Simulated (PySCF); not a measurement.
# C₄H₇F: excited-state calculation

- system: C₄H₇F
- method: TDDFT PBE0/def2-SVPD, vertical, gas phase, core orbitals frozen in the response (PySCF 2.14.0)

The geometry comes from this level: GFN2-xTB, MD frame at 800 fs, 300 K. It belongs to a series of runs on one base structure; here: MD frame at 800 fs, 300 K.

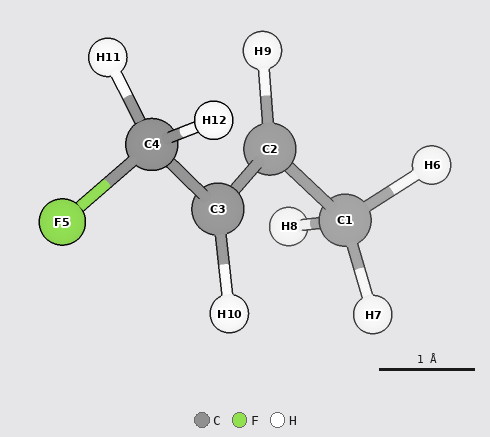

*The structure (ball-and-stick view, seen at a tilt; atoms are numbered from 1 in the order of the input).*

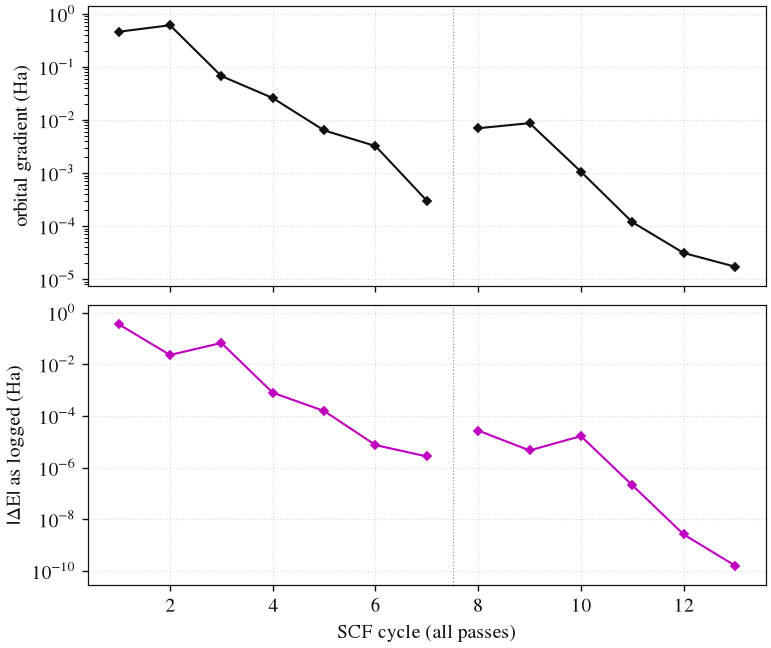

*Convergence of the self-consistent field: orbital gradient and size of the energy change against the SCF cycle. The dotted line marks the change from a coarse to the final integration grid.*

The first 7 cycles use a coarse grid, the final grid takes over at cycle 8, and the field converges after 13 cycles in all.

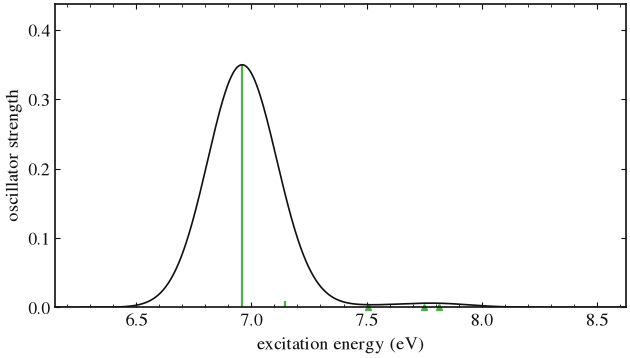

*Computed excitations as sticks (degenerate states added up, dark ones marked on the axis), with a Gaussian envelope of 0.35 eV full width at half maximum, scaled to the tallest.*

Of the 5 states the lowest lies at 6.96 eV (f = 0.350); the strongest line is at 6.96 eV, or 178 nm (f = 0.350).

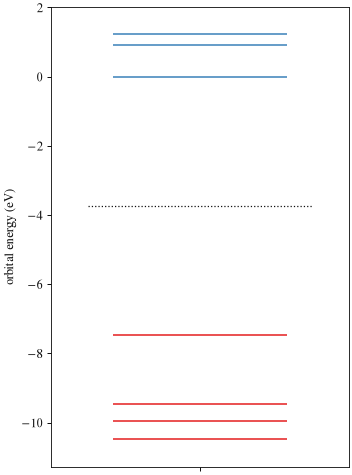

*Orbital energies near the frontier; the dotted line parts filled from empty levels, and levels within 0.02 eV of each other stand side by side.*

Highest filled −7.48 eV, lowest empty −0.02 eV, 7.46 eV apart.

The input and output of the run follow.

The input
```
{"job": {"kind": "uv", "xc": "PBE0", "basis": "def2-SVPD", "nstates": 5, "ntriplets": 0}, "charge": 0, "multiplicity": 1}
C     -2.498300    -0.434900     0.248100
C     -1.097400    -0.238900     0.840800
C     -0.145000     0.377100     0.170700
C      1.191500     0.670200     0.726700
F      2.155100     0.777100    -0.261100
H     -3.190400    -0.151400     1.040200
H     -2.639200     0.267000    -0.592100
H     -2.636900    -1.487500    -0.054800
H     -0.966500    -0.647500     1.800400
H     -0.364900     0.767500    -0.843700
H      1.434800    -0.134700     1.444900
H      1.288700     1.677500     1.222300
```

The first line tells a small driver script what to run in PySCF; the rest is the geometry in Å.

Command:
```bash
OMP_NUM_THREADS=1 python <driver script> task.json out
```

What the program printed
```
coarse grid: 9776 points
cycle   1  E = -255.9011471407  dE =  3.544e-01  |g| = 4.604e-01  |ddm| = 4.449e+00
cycle   2  E = -255.8782536595  dE =  2.289e-02  |g| = 6.102e-01  |ddm| = 1.233e+00
cycle   3  E = -255.9447239543  dE = -6.647e-02  |g| = 6.742e-02  |ddm| = 6.160e-01
cycle   4  E = -255.9455142407  dE = -7.903e-04  |g| = 2.597e-02  |ddm| = 1.060e-01
cycle   5  E = -255.9456692735  dE = -1.550e-04  |g| = 6.371e-03  |ddm| = 4.140e-02
cycle   6  E = -255.9456767162  dE = -7.443e-06  |g| = 3.236e-03  |ddm| = 1.309e-02
cycle   7  E = -255.9456794056  dE = -2.689e-06  |g| = 3.018e-04  |ddm| = 4.588e-03
final grid: 94040 points
cycle   8  E = -255.9825639550  dE = -2.703e-05  |g| = 7.005e-03  |ddm| = 1.053e-01
cycle   9  E = -255.9825593481  dE =  4.607e-06  |g| = 8.725e-03  |ddm| = 2.058e-02
cycle  10  E = -255.9825758820  dE = -1.653e-05  |g| = 1.064e-03  |ddm| = 1.004e-02
cycle  11  E = -255.9825760889  dE = -2.069e-07  |g| = 1.190e-04  |ddm| = 1.190e-03
cycle  12  E = -255.9825760915  dE = -2.569e-09  |g| = 3.122e-05  |ddm| = 2.887e-04
cycle  13  E = -255.9825760916  dE = -1.601e-10  |g| = 1.728e-05  |ddm| = 7.042e-05
converged SCF energy = -255.9825760916

Static polarisability (au): isotropic 52.410, principal 40.668 47.360 69.202

Singlet excitations
state   eV       nm        f      main configurations
  1   6.9578    178.2   0.34955   H->L 0.93
  2   7.1440    173.6   0.00855   H->L+1 0.97
  3   7.5051    165.2   0.00198   H->L+2 0.93
  4   7.7484    160.0   0.00190   H-1->L 0.80, H->L+3 0.15
  5   7.8160    158.6   0.00400   H->L+3 0.79, H-1->L 0.16
```

Results in brief

- outcome: converged
- total energy: −255.982576 hartree
- HOMO: −7.48 eV
- LUMO: −0.02 eV
- dipole moment: 2.24 D
- mean polarisability: 52.41 a.u.
- lowest excitation: 6.96 eV
- hardware: 1 CPU thread, shared host
- wall time: 29 s
- peak memory: 0.68 GiB

Hardware: one thread of Intel Xeon at 2.5 GHz. The machine was shared with other jobs.
